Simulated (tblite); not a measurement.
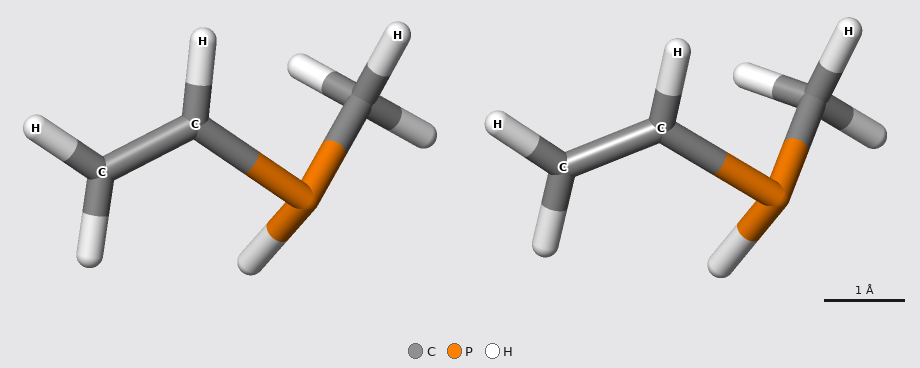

Two geometries of C$_{3}$H$_{7}$P, drawn at one scale. One is the start of a relaxation, the other its converged end. Style: stick. Shown at a tilt.

The calculation used GFN2-xTB geometry optimisation, gas phase in tblite. 

Which one is relaxed?

The right one is the relaxed one. An H atom moves most after the best rigid fit: 0.36 Å. By element the largest moves are H 0.36 Å, P 0.20 Å, C 0.15 Å. Some distances before and after: C–C 1.342 → 1.323 Å, C–P 1.839 → 1.857 Å, H–P 1.419 → 1.401 Å, C–P 1.834 → 1.817 Å. Among the angles between lasting bonds that change: P–C–H 121.0° → 114.1°, C–C–P 120.2° → 125.3°, C–P–H 99.5° → 95.6°. After 59 geometry steps the energy has fallen by 2.09 kcal/mol. The run took 0.15 s on 1 thread of Arm Neoverse V2 (shared host).
